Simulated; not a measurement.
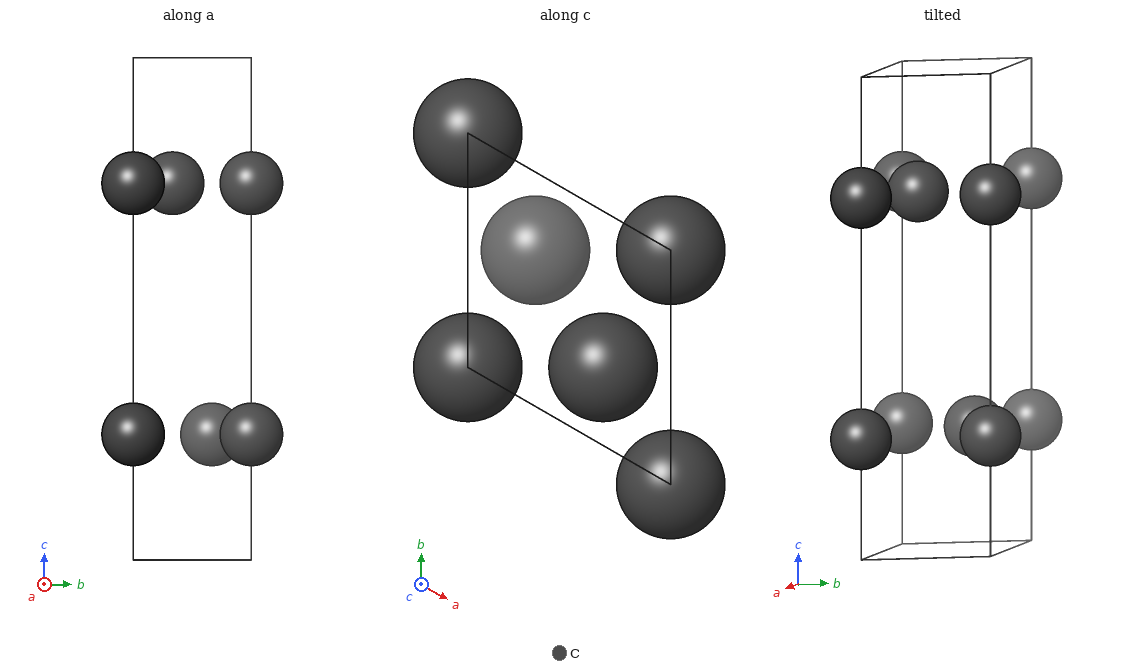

The figure gives a spheres-only picture of the atoms, viewed along the a axis, along the c axis and slightly off an axis. The wireframe shows the conventional unit cell.

Question: How many atoms belong to the cell?

Answer: 4 (carbon), counting shared atoms by their share.

Question: State the lattice type.

Answer: Primitive hexagonal.

Question: What space-group symmetry does the structure have?

Answer: P6_3/mmc (No. 194), with C on 2b and C on 2c.

Question: Identify the structure type.

Answer: Graphite type.

It derives from a structure type known for this element. Earlier steps of the study may have refined or changed the cell and positions. It was run through an electronic-structure code as a DFT input.

A run of the calculation behind this (4 atoms in its input, 2 SCF iterations) took 35 s of wall time on 4 threads (processor not recorded). The program was a development build.
